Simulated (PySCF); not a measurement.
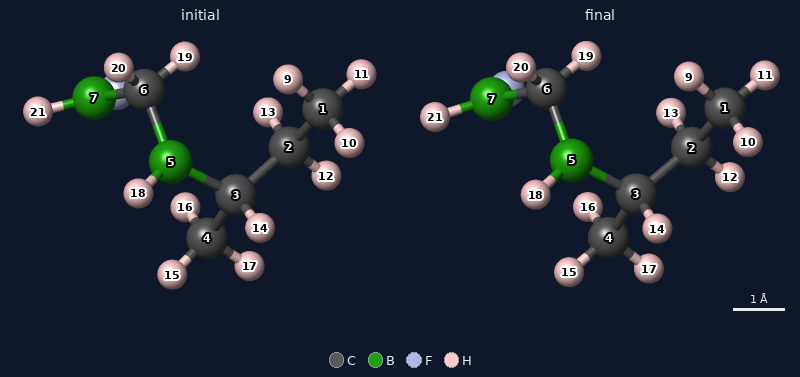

The structure of C$_{5}$H$_{13}$B$_{2}$F before (left) and after (right) a relaxation, at one scale.

Style: ball-and-stick. Shown at a tilt.

The start comes from GFN2-xTB. Its atoms were then displaced at random by about 0.01 Å.

Method: PBE0-D3(BJ)/def2-SVP geometry optimisation, gas phase (PySCF 2.14.0, density-fitted response routines). 

Describe what moved and what it gained.

The atom that moves furthest after the best rigid fit is an H atom (0.23 Å). By element the largest moves are H 0.23 Å, F 0.21 Å, B 0.08 Å, C 0.08 Å. Some distances before and after: B–H 1.157 → 1.211 Å, C–H 1.068 → 1.105 Å, B–C 1.586 → 1.557 Å, C–C 1.496 → 1.521 Å. Among the angles between lasting bonds that change: B–C–H 110.1° → 106.1°, H–C–H 111.4° → 107.8°, C–C–H 107.0° → 110.5°. The energy falls by 0.247 eV in 13 geometry steps.

Timing: the PBE0-D3(BJ)/def2-SVP geometry optimisation behind this (21 atoms in its input) needed 5.1 min of wall time on one thread of Intel Xeon at 2.7 GHz, with a peak memory of 0.84 GiB. The host was shared with other jobs.
